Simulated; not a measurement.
## GaSb: Wannier-function calculation

The run: Wannier-function calculation of GaSb (Fm-3m, 2 atoms in the cell). Method and program: maximally localised Wannier functions of r2SCAN bands, plane waves, PAW, no spin polarisation.

The structure was built on a prototype by a generator. The geometry comes from this level: r2SCAN. It belongs to a series of runs on one base structure; here: all s p, disentangled.

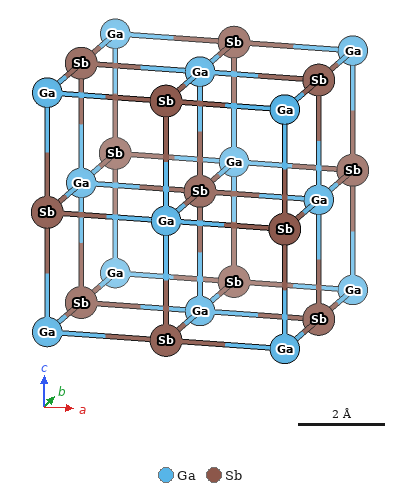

*The structure as given in the input (ball-and-stick view of the cell 4 times as large as that of the calculation, set on its symmetry axes, seen slightly off an axis). An atom can appear more than once, as a periodic image.*

**Summary**

| quantity | value |
| --- | --- |
| outcome | converged |
| space group (tolerance 0.01 Å) | Fm-3m (225) |
| electrons treated | 28 |
| free energy | −10289.2298 eV |
| total spread of the Wannier functions | 15.472 Å² |
| Fermi energy | 10.045 eV |
| band gap | none (metallic) |
| hardware | 4 threads of Arm Neoverse V2, 24 GiB of memory available, shared host |
| wall time | 5 s (CPU time 17 s) |
| peak memory | 0.5 GiB |

**Remarks**

Warnings of the run: the eigensolver left some states unconverged.

**Input**
```yaml
crystal:
  lattice:
    - [0.0, 2.8731179453, 2.8731179453]
    - [2.8731179453, 0.0, 2.8731179453]
    - [2.8731179453, 2.8731179453, 0.0]
  atoms:
    - { symbol: Ga, position: [0.0, 0.0, 0.0] }
    - { symbol: Sb, position: [0.5, 0.5, 0.5] }
kpoints:
  mp_grid: { grid: [6, 6, 6] }
  band_path:
    path:
      - [[0.0, 0.0, 0.0], [0.5, 2.161409584741e-35, 0.5], [0.625, 0.25, 0.625]]
      - [[0.375, 0.375, 0.75], [0.0, 0.0, 0.0], [0.5, 0.5, 0.5], [0.5, 0.25, 0.75], [0.5, 2.161409584741e-35, 0.5]]
    npoints: 10
hamiltonian:
  xc: r2scan
scf:
  occupations: { method: fermi_dirac, width: 0.02 }
  n_extra_bands: 8
output:
  forces: false
  stress: false
  eigenvalues: true
  wannier:
    kmesh: [6, 6, 6]
    projections:
      - { species: Sb, l: s, shell: 5 }
      - { species: Sb, l: p, shell: 5 }
      - { species: Ga, l: s, shell: 4 }
      - { species: Ga, l: p, shell: 4 }
    minimise: true
    write_hr: true
    conv_tol: 1.0e-08
    max_iter: 3000
    disentanglement: { window: [-15.16, 26.84], frozen_window: [2.84, 12.34] }
  write_density: true
  write_potential: true
  elf: true
  volumetric_format: npy
```

**File wannier.win**
```
! dft wannier90 interface
! projections by site (counted from 0) and shell: 1 5S, 1 5P, 0 4S, 0 4P
! states of the run's bands (counted from 1): 1-5, 11-27
num_bands = 22
num_wann  = 8
num_iter  = 2000
conv_tol = 1e-8
conv_window = 5
dis_win_min = -15.16
dis_win_max = 26.84
dis_froz_min = 2.84
dis_froz_max = 12.34
dis_num_iter = 10000
guiding_centres = true
write_hr = true

begin unit_cell_cart
Ang
                      0.0             2.8731179453             2.8731179453
             2.8731179453                      0.0             2.8731179453
             2.8731179453             2.8731179453                      0.0
end unit_cell_cart

begin atoms_frac
Ga                       0.0                      0.0                      0.0
Sb                       0.5                      0.5                      0.5
end atoms_frac

mp_grid = 6 6 6
```

Launched with:
```bash
dft run input.yaml --threads 4 --pin off --max-ram 3686MiB --backend cpu --events-out ev --progress --plain --runs-dir out
```

**What the program printed**
```
scf.n_extra_bands = 8 over 14 filled bands (N_el = 28.0): the run solves 22 bands
Engine: dft, aarch64-unknown-linux-gnu
Pseudopotentials: kind: paw
Pseudopotential: Ga, paw, valence charge 13, recommended cutoff 500 eV (meta_gga), Ga.paw
Pseudopotential: Sb, paw, valence charge 15, recommended cutoff 500 eV (meta_gga), Sb.paw
Functional definition: r2SCAN
  parameter k0 = 0.174
  parameter k1 = 0.065
  parameter a1 = 4.9479
  exchange = r2scan_x(k0 = k0, k1 = k1, a1 = a1)
  correlation = r2scan_c
Crystal: 2 atoms, lattice volume = 47.434 Å³
Basis set: ecut = 500 eV, 1243 PW (Γ), exchange–correlation on 120×120×120 points (64 copies of the dense FFT grid, shifted against one another)
Bands: 22, of which v1, the nominal top of the filled ones, is band 14 counted from 1 (13 counted from 0)
Symmetry: 48 space group operations
Space group: Fm-3m (ITA 225), of the structure as read, at distance tolerance 3.6e-5 Å
k-points: 16 of 216
Non-local potential: Ga, projectors of the file, l = 0: 2, l = 1: 2, l = 2: 3, l = 3: 1
Non-local potential: Sb, projectors of the file, l = 0: 2, l = 1: 2, l = 2: 2, l = 3: 2
PAW form: soft (Blöchl's): semilocal exchange-correlation on the pseudo side does not see the compensation charge
PAW frozen core: Ga, regenerated for the run's functional (the file was generated under x = pbe(κ = 0.804, μ = 0.2195149727645171), c = pbe(β = 0.06672455060314922))
PAW frozen core: Sb, regenerated for the run's functional (the file was generated under x = pbe(κ = 0.804, μ = 0.2195149727645171), c = pbe(β = 0.06672455060314922))
PAW one-centre angular grid: Ga, 590 points (default); XC on 160 Gauss nodes
PAW one-centre angular grid: Sb, 590 points (default); XC on 160 Gauss nodes
Initial density: superposition of atomic densities (neutral atoms: chi_scale 0, normalization atom), corrected by the library's trained network
Initial wavefunctions: pseudopotential atomic-orbital guess
Functional: x = r2scan, c = r2scan; τ floored in thin density (d = 2e-4 eV/Å³)
SCF iter   1: F=—  HF=-10289.210903 eV  |F-HF|=—  |Δ(HF+E_count)|=         —  Δρ=7.93e-3  dr2=9.47e-3  dr2_τ=1.24e-3  ethr=1.77e-3  ⟨swp⟩=6.3  Hψ=1830  notcnv=0  defer=1
preconditioner: auto → none  [insulator: Δε(μ)=0.144 eV  Ē_g=18.792 eV  σ=0.020 eV  W_gap=0.68  n_scr=14 (ndim 8)  ℏωp=22.9 eV  f_vac=0.000  D(μ)=3.14/eV (n_scr^D=26)  ε∞_Penn≈2.5]
SCF iter   2: F=—  HF=-10289.229390 eV  |F-HF|=—  |Δ(HF+E_count)|=   1.85e-2  Δρ=2.19e-3  dr2=1.21e-3  dr2_τ=2.93e-5  ethr=3.38e-5  ⟨swp⟩=2.8  Hψ=765  notcnv=0  defer=35
SCF iter   3: F=—  HF=-10289.229664 eV  |F-HF|=—  |Δ(HF+E_count)|=   2.73e-4  Δρ=1.56e-3  dr2=3.53e-4  dr2_τ=1.05e-5  ethr=4.33e-6  ⟨swp⟩=2.0  Hψ=552  notcnv=0  defer=35
SCF iter   4: F=—  HF=-10289.229837 eV  |F-HF|=—  |Δ(HF+E_count)|=   1.73e-4  Δρ=3.47e-4  dr2=2.63e-5  dr2_τ=7.52e-7  ethr=1.26e-6  ⟨swp⟩=2.1  Hψ=522  notcnv=0  defer=35
SCF iter   5: F=—  HF=-10289.229837 eV  |F-HF|=—  |Δ(HF+E_count)|=   2.95e-7  Δρ=2.52e-5  dr2=2.38e-7  dr2_τ=4.00e-9  ethr=9.38e-8  ⟨swp⟩=2.4  Hψ=528  notcnv=0  defer=35
SCF iter   6: F=-10289.229837 eV  HF=-10289.229837 eV  |F-HF|=1.46e-8  |Δ(HF+E_count)|=   8.90e-8  Δρ=8.00e-6  dr2=2.21e-8  dr2_τ=6.30e-10  ethr=3.57e-10  ⟨swp⟩=7.5  Hψ=1298  notcnv=0
SCF 1 converged in 6 iterations: F = -10289.229837 eV  dr2 = 2.21e-8
  greatest PAW one-centre occupation: 0.994 electrons in one spin orbital (limit 2), on the Ga atom at site 0 (counted from 0), in its partial waves of l = 2
NSCF: frozen V_eff on 62 k-points
NSCF: frozen V_eff on 19 k-points
the Wannier pass solved 19 of the 216 points of its mesh, and has the states at the others by symmetry: states obtained by the crystal's operations at points that were solved too leave a residual of 2.29e-13 eV (read by the count's bands and the next), within 4.17e-6 eV
NSCF: frozen V_eff on 19 k-points
the Wannier pass solved 19 of the 216 points of its mesh, and has the states at the others by symmetry: states obtained by the crystal's operations at points that were solved too leave a residual of 4.31e-13 eV (read by the count's bands and the next), within 4.17e-6 eV
SCF converged after 6 iterations
Free energy (F): -10289.229837 eV
Harris-Foulkes:  -10289.229837 eV  (|F-HF|=1.46e-8)
Internal energy: -10289.225666 eV  (E = F + TS)
E sigma→0 (E₀):  -10289.227751 eV
Entropy (-TS):   -0.004172 eV (-2.086 meV/atom)
Fermi energy:    10.045260 eV
--- Per-component energies (eV) ---
  E_band       = -212.050940
  E_kinetic    = 320.935379
  E_local      = -3377.597405  (includes V_loc(G=0)·N_el)
  E_nonlocal   = 788.823060
  E_hartree    = 1568.646385
  E_xc         = -189.414623
  E_vxc        = -161.956157  (∫ρ·V_xc dr)
  E_paw        = -6604.569609  (= ΣΔE_a)
  E_vpaw       = -929.659732  (= ΣTr[D̂ρ^β])
  E_aug_tail   = -0.000044  (compensation charges beyond the density's cutoff)
  E_vtau       = 10.111445  (kinetic-family band-sum trace: ∫τ·v_τ [+ j·A + Jᵃ·Aᵃ] dr)
  E_ewald      = -2795.901775
  E_core_change = -0.147033  (= ΣΔE_core)
  E_smearing   = -0.004172  (= −TS)
  E_closure    = 0.000000  (closes the sum)
  Σ components = -10289.229837   (vs F -10289.229837, Δ=0.00e0)
--- Band table (eV; the first three rows and the last of 16) ---
  k-point 0: bands = ["-19.6521", "-19.6521", "-19.6369", "-19.6369", "-19.6369", "-5.4992", "-5.4992", "-5.4773", "-5.4773", "-5.4773", "-2.5502", "10.0133", "10.0133", "10.0133", "10.2551", "16.5466", "16.5466", "16.5466", "16.7020", "16.7020", "16.7020", "18.8523"]
  k-point 1: bands = ["-19.6520", "-19.6520", "-19.6362", "-19.6350", "-19.6350", "-5.5054", "-5.5054", "-5.4780", "-5.4740", "-5.4740", "-2.1758", "6.9814", "10.0191", "10.0191", "12.2505", "14.9213", "14.9213", "15.5137", "16.8757", "17.4735", "17.4735", "21.2962"]
  k-point 2: bands = ["-19.6524", "-19.6524", "-19.6347", "-19.6306", "-19.6306", "-5.5189", "-5.5189", "-5.4802", "-5.4664", "-5.4664", "-1.0976", "3.9499", "10.1740", "10.1740", "12.7524", "13.0464", "13.0464", "14.1103", "19.0591", "19.5639", "19.5639", "25.7289"]
  k-point 15: bands = ["-19.6575", "-19.6478", "-19.6369", "-19.6278", "-19.6233", "-5.5761", "-5.5031", "-5.4810", "-5.4628", "-5.4522", "0.9884", "4.1828", "5.0417", "6.3463", "10.4863", "15.2879", "15.4352", "19.4952", "20.0322", "21.5324", "24.7168", "24.9348"]
Wannier search: line search 1 of at most 3000: gauge-dependent spread (as the search counts it) 5.4601582 Å², largest recent change 1.8e0 Å² and fall left 3.2e-3 Å² against conv_tol 1.0e-8 Å², 0 stops escaped
```

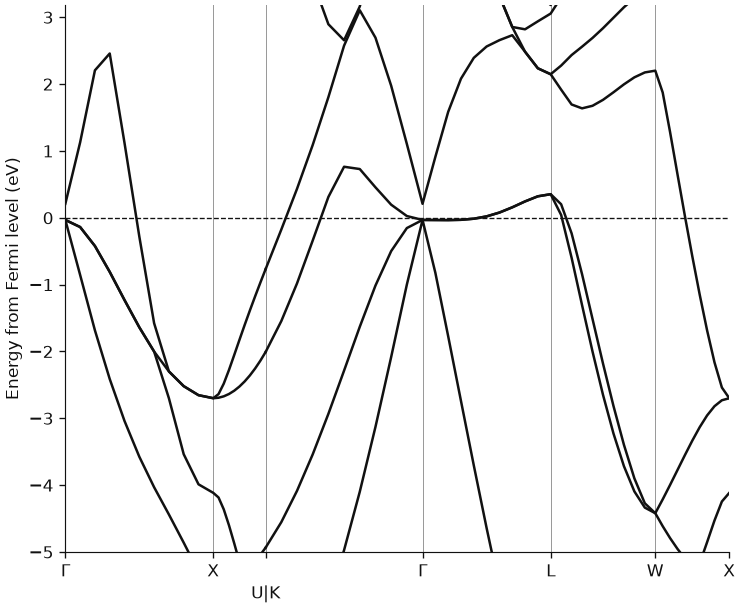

*Band structure along Γ–X–U|K–Γ–L–W–X, with energies from the Fermi level.*

Bands cross the Fermi level: a metal at this level of theory.

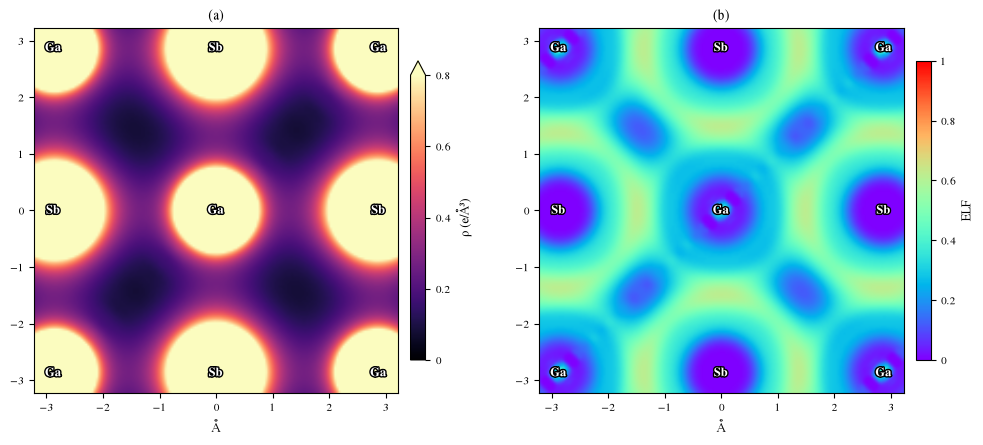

*(a) valence pseudo-density; (b) ELF on the (010) plane of the conventional cell.*

Ga–Sb (2.87 Å): the density is about 0.28 e/Å³ at the midpoint; the ELF peaks at about 0.60 between the atoms. Away from the nuclei the density in this plane falls to 0.08 e/Å³ at its lowest. The strong features right at Ga lie inside the PAW spheres (semicore, d or f shells) and say nothing about bonding. The fields are those of the smooth PAW valence density.

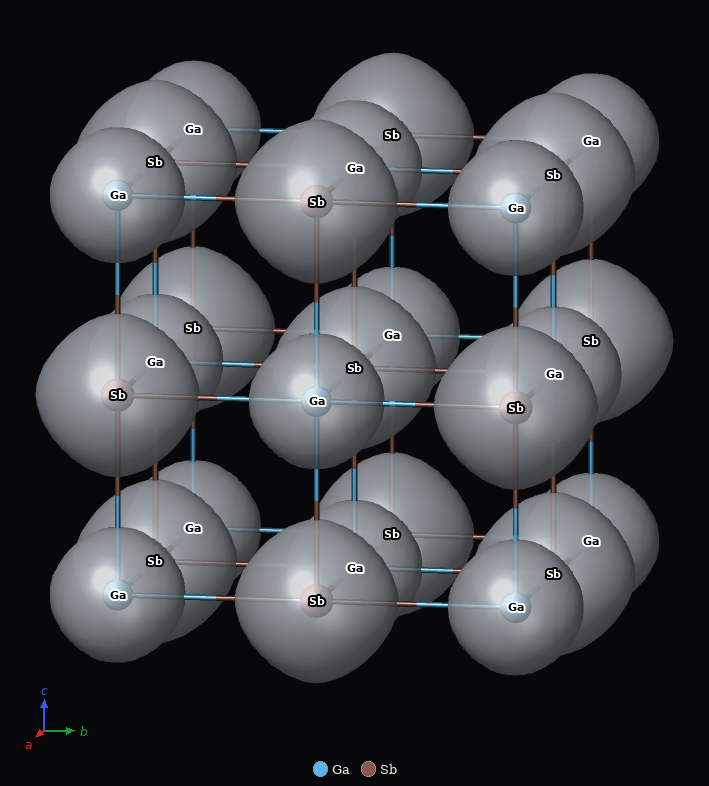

*Isosurface of the valence charge density (pseudo) at 0.4 e/Å³ (grey), seen slightly off an axis. Sticks mark near contacts. The outline is the cell set on symmetry axes.*

At this value the density breaks into separate islands; it holds about 80 % of the electrons treated as valence (semicore included). It is pinched off along the Ga–Sb (2.87 Å) contacts. On the grid the lowest density along these lines, outside the cores, is 0.27 e/Å³ (Ga–Sb, 2.87 Å).

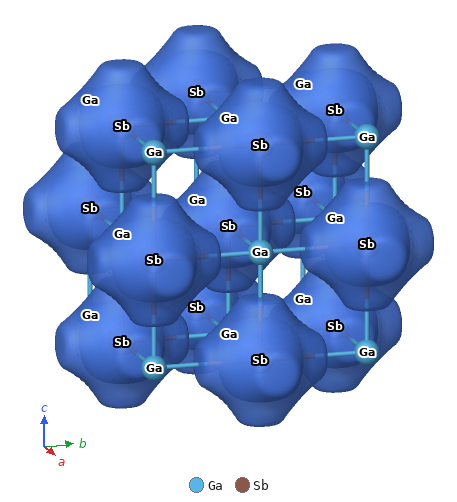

*Isosurface of the electron localisation function at 0.45 (blue), seen slightly off an axis. Core shells and regions of very low density are left out. Sticks mark near contacts. The outline is the cell set on symmetry axes.*

Along the contacts the grid gives the following. Ga–Sb (2.87 Å): the ELF peaks at about 0.60 between the atoms.
